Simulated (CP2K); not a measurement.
# C4H6F (SMILES [CH2][C@@H]1C[C@H]1F) at PM6

What is the energy difference between two shapes of C4H6F at PM6? 

The results are computed with CP2K 2026.2.

**1. The system as given**

The species is C4H6F (11 atoms), meant as a doublet with charge 0. As SMILES, `[CH2][C@@H]1C[C@H]1F`. The shape is that of a GFN2-xTB optimisation. This is one conformer, not always the lowest.

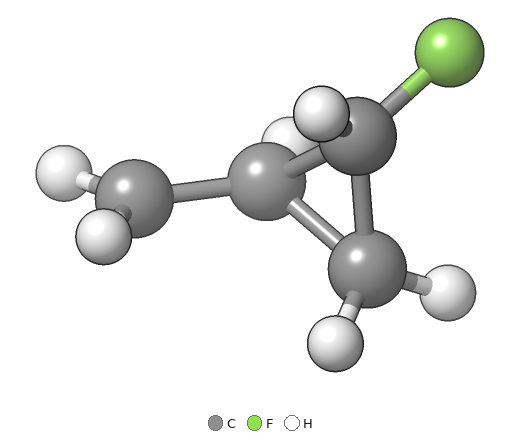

Viewed from a chosen angle; carbon grey, fluorine green, hydrogen white.

**2. Energy and gradient at PM6**

Input file molecule.pdb:

```
HETATM    1 C    MOL A   1      -1.504   0.570   0.026  1.00  0.00           C
HETATM    2 C    MOL A   1      -0.437  -0.381   0.062  1.00  0.00           C
HETATM    3 C    MOL A   1       0.896  -0.060   0.746  1.00  0.00           C
HETATM    4 C    MOL A   1       0.848  -0.142  -0.732  1.00  0.00           C
HETATM    5 F    MOL A   1       1.417  -1.221  -1.335  1.00  0.00           F
HETATM    6 H    MOL A   1      -1.296   1.621   0.007  1.00  0.00           H
HETATM    7 H    MOL A   1      -2.526   0.248   0.007  1.00  0.00           H
HETATM    8 H    MOL A   1      -0.735  -1.422   0.106  1.00  0.00           H
HETATM    9 H    MOL A   1       1.009   0.915   1.193  1.00  0.00           H
HETATM   10 H    MOL A   1       1.380  -0.865   1.277  1.00  0.00           H
HETATM   11 H    MOL A   1       0.948   0.737  -1.356  1.00  0.00           H
END
```

Input file run.inp:

```
&GLOBAL
  PROJECT run
  RUN_TYPE ENERGY_FORCE
  PRINT_LEVEL MEDIUM
&END GLOBAL
&FORCE_EVAL
  METHOD QUICKSTEP
  &DFT
    CHARGE 0
    MULTIPLICITY 2
    UNRESTRICTED_KOHN_SHAM T
    # Quickstep
    &QS
      METHOD PM6
      EPS_DEFAULT 1.0E-10
      &SE
        &COULOMB
          CUTOFF [angstrom] 50
          RC_RANGE [angstrom] 0
        &END COULOMB
        &EXCHANGE
          CUTOFF [angstrom] 50
          RC_RANGE [angstrom] 0
        &END EXCHANGE
      &END SE
    &END QS
    &POISSON
      PERIODIC NONE
      POISSON_SOLVER ANALYTIC
    &END POISSON
    &SCF
      SCF_GUESS ATOMIC
      EPS_SCF 1.0E-07
      MAX_SCF 150
      ADDED_MOS 4
      &DIAGONALIZATION
        ALGORITHM STANDARD
      &END DIAGONALIZATION
      &MIXING
        METHOD DIRECT_P_MIXING
        ALPHA 0.4
      &END MIXING
    &END SCF
    # extra output
    &PRINT
      &MOMENTS
        PERIODIC F
        REFERENCE COM
        MAX_MOMENT 1
      &END MOMENTS
      &MO ON
        ENERGIES T
        OCCUPATION_NUMBERS T
        NDIGITS 6
        &EACH
          QS_SCF 0
        &END EACH
        ADD_LAST NUMERIC
      &END MO
      &HIRSHFELD OFF
      &END HIRSHFELD
    &END PRINT
  &END DFT
  # atoms, cell and kinds
  &SUBSYS
    &CELL
      ABC [angstrom] 19.9 19 18.6
      PERIODIC NONE
    &END CELL
    &TOPOLOGY
      COORD_FILE_NAME molecule.pdb
      COORD_FILE_FORMAT PDB
      CONN_FILE_FORMAT OFF
      &CENTER_COORDINATES
      &END CENTER_COORDINATES
    &END TOPOLOGY
  &END SUBSYS
  # extra output
  &PRINT
    &FORCES ON
    &END FORCES
  &END PRINT
&END FORCE_EVAL
```

Launch:

```bash
OMP_NUM_THREADS=1 cp2k.psmp run.inp > run.out
```

The log of the run (excerpt; [...] marks lines left out):

```text
CP2K| version string:                                       CP2K version 2026.2
[...]
 GLOBAL| Method name                                                        CP2K
[...]
 GLOBAL| Run type                                                   ENERGY_FORCE
[...]
                             - Atoms:                                         11
[...]
                             - Spherical basis functions:                     26
[...]
 Number of electrons:                                                         15
[...]
     1 P_Mix/Diag. 0.40E+00    0.0     0.39413430       -30.8057722864 -3.08E+01
[...]
    23 DIIS/Diag.  0.54E-07    0.0     0.00000008       -38.2489088735  4.97E-14
  *** SCF run converged in    23 steps ***
  Core-core repulsion energy [eV]:                           2234.03805149550590
  Core Hamiltonian energy [eV]:                             -1696.21835182059226
  Two-electron integral energy [eV]:                        -3157.25088225048057
  Electronic energy [eV]:                                   -3274.84379294583232
  Total energy [eV]:                                        -1040.80574145032642
  Atomic reference energy [eV]:                              1040.46290288996897
  Heat of formation [kcal/mol]:                                -7.90604564613711
[...]
 SE_DIPOLE| Moment [Debye]          0.45128897      -1.04899323      -0.67363889
 SE_DIPOLE| Derivative [a.u.]       0.00000000       0.00000000       0.00000000
 ENERGY| Total FORCE_EVAL ( QS ) energy [hartree]            -38.248908873466164
 FORCES| Atomic forces [hartree/bohr]
 FORCES|   Atom     x               y               z               |f|
 FORCES|      1 -7.41747125E-03  9.22124169E-03 -1.13025484E-03   1.18881308E-02
 FORCES|      2  2.26106164E-03 -1.12665399E-02 -1.45907972E-03   1.15834466E-02
 FORCES|      3  2.35040794E-03 -3.62811598E-04  9.23850324E-03   9.53970606E-03
 FORCES|      4  5.86889556E-03  1.04319969E-03 -2.37486984E-02   2.44853604E-02
 FORCES|      5 -3.15551810E-03  5.15276935E-03  3.07619175E-03   6.78021254E-03
 FORCES|      6 -2.74853454E-03  4.11328200E-04  3.26190684E-04   2.79821967E-03
 FORCES|      7  3.62952036E-04  1.51202445E-03  2.74698766E-04   1.57905400E-03
 FORCES|      8 -7.80425406E-03 -1.06656672E-02  3.12098946E-03   1.35795218E-02
 FORCES|      9  3.58202180E-03  3.16529713E-03  7.24329916E-03   8.67844276E-03
 FORCES|     10  3.69955718E-03 -1.11586582E-03  9.42012282E-03   1.01818758E-02
 FORCES|     11  3.00088179E-03  2.90502401E-03 -6.36196293E-03   7.61045520E-03
 FORCES| Sum     1.66533454E-16  5.23886490E-16 -3.03576608E-16
 FORCES| Total atomic force                                       6.27972294E-16
[...]
```

It took 0.53 s on 1 thread of Arm Neoverse N1, shared host; peak memory 0.14 GiB.

**3. The distorted shape, same level**

Edit molecule.pdb of step 2 so:

```diff
@@ -2,3 +2,3 @@
 HETATM    2 C    MOL A   1      -0.437  -0.381   0.062  1.00  0.00           C
-HETATM    3 C    MOL A   1       0.896  -0.060   0.746  1.00  0.00           C
+HETATM    3 C    MOL A   1       0.912  -0.032   1.264  1.00  0.00           C
 HETATM    4 C    MOL A   1       0.848  -0.142  -0.732  1.00  0.00           C
```

Input file run.inp:

```
&GLOBAL
    PROJECT_NAME run
    RUN_TYPE ENERGY_FORCE
    PRINT_LEVEL MEDIUM
&END

&FORCE_EVAL
    METHOD QS
    &DFT
        CHARGE 0
        MULTIPLICITY 2
        UKS T
        ! Quickstep
        &QS
            METHOD PM6
            EPS_DEFAULT 1.0E-10
            &SE
                &COULOMB
                    CUTOFF [angstrom] 50
                    RC_RANGE [angstrom] 0
                &END
                &EXCHANGE
                    CUTOFF [angstrom] 50
                    RC_RANGE [angstrom] 0
                &END
            &END
        &END
        &POISSON
            PERIODIC NONE
            POISSON_SOLVER ANALYTIC
        &END
        ! self-consistent field
        &SCF
            SCF_GUESS ATOMIC
            EPS_SCF 1.0E-07
            MAX_SCF 150
            ADDED_MOS 4
            &DIAGONALIZATION
                ALGORITHM STANDARD
            &END
            &MIXING
                METHOD DIRECT_P_MIXING
                ALPHA 0.4
            &END
        &END
        &PRINT
            &MOMENTS
                PERIODIC F
                REFERENCE COM
                MAX_MOMENT 1
            &END
            &MO ON
                ENERGIES T
                OCCUPATION_NUMBERS T
                NDIGITS 6
                &EACH
                    QS_SCF 0
                &END
                ADD_LAST NUMERIC
            &END
            &HIRSHFELD OFF
            &END
        &END
    &END
    &SUBSYS
        ! vacuum box
        &CELL
            ABC [angstrom] 19.9 19 18.6
            PERIODIC NONE
        &END
        &TOPOLOGY
            COORD_FILE_NAME molecule.pdb
            COORD_FILE_FORMAT PDB
            CONN_FILE_FORMAT OFF
            &CENTER_COORDINATES
            &END
        &END
    &END
    &PRINT
        &FORCES ON
        &END
    &END
&END
```

Launch:

```bash
OMP_NUM_THREADS=1 cp2k.psmp -i run.inp > run.out 2>&1
```

The log of the run (excerpt; [...] marks lines left out):

```text
CP2K| version string:                                       CP2K version 2026.2
[...]
 GLOBAL| Method name                                                        CP2K
[...]
 GLOBAL| Run type                                                   ENERGY_FORCE
[...]
                             - Atoms:                                         11
[...]
                             - Spherical basis functions:                     26
[...]
 Number of electrons:                                                         15
[...]
     1 P_Mix/Diag. 0.40E+00    0.0     0.38832520       -30.9091988547 -3.09E+01
[...]
    81 DIIS/Diag.  0.40E-07    0.0     0.00000006       -38.1235822575 -8.53E-14
  *** SCF run converged in    81 steps ***
  Core-core repulsion energy [eV]:                           2163.32009100272035
  Core Hamiltonian energy [eV]:                             -1690.25080936057179
  Two-electron integral energy [eV]:                        -3020.92942487743494
  Electronic energy [eV]:                                   -3200.71552179928904
  Total energy [eV]:                                        -1037.39543079656914
  Atomic reference energy [eV]:                              1040.46290288996897
  Heat of formation [kcal/mol]:                                70.73759253738798
[...]
 SE_DIPOLE| Moment [Debye]          0.60503870      -1.00880470       0.11060851
 SE_DIPOLE| Derivative [a.u.]       0.00000000       0.00000000       0.00000000
 ENERGY| Total FORCE_EVAL ( QS ) energy [hartree]            -38.123582257527126
[...]
```

Wall time 0.75 s (1 thread of Arm Neoverse N1, shared host); peak memory 0.14 GiB.

**4. Outcome**

At PM6:

```
                                                  quantity          value
                                 first shape: total energy   -38.24891 Eh
                                first shape: dipole moment         1.33 D
           first shape: HOMO energy (highest over α and β)       -9.33 eV
            first shape: LUMO energy (lowest over α and β)        0.19 eV
    first shape: heat of formation at this unrelaxed shape  -7.9 kcal/mol
                     first shape: largest force on an atom     1.259 eV/Å
                             distorted shape: total energy   -38.12358 Eh
                            distorted shape: dipole moment         1.18 D
       distorted shape: HOMO energy (highest over α and β)       -9.35 eV
        distorted shape: LUMO energy (lowest over α and β)       -0.37 eV
distorted shape: heat of formation at this unrelaxed shape  70.7 kcal/mol
                 distorted shape: largest force on an atom     9.183 eV/Å
                    energy change with the atoms displaced       3.410 eV
```

With the atoms displaced the energy rises by 3.41 eV (329 kJ/mol). The first shape isn't relaxed at this level, so the change isn't measured from a minimum. The largest force (first shape) is 1.26 eV/Å: the shape isn't a stationary point for this species at this level.
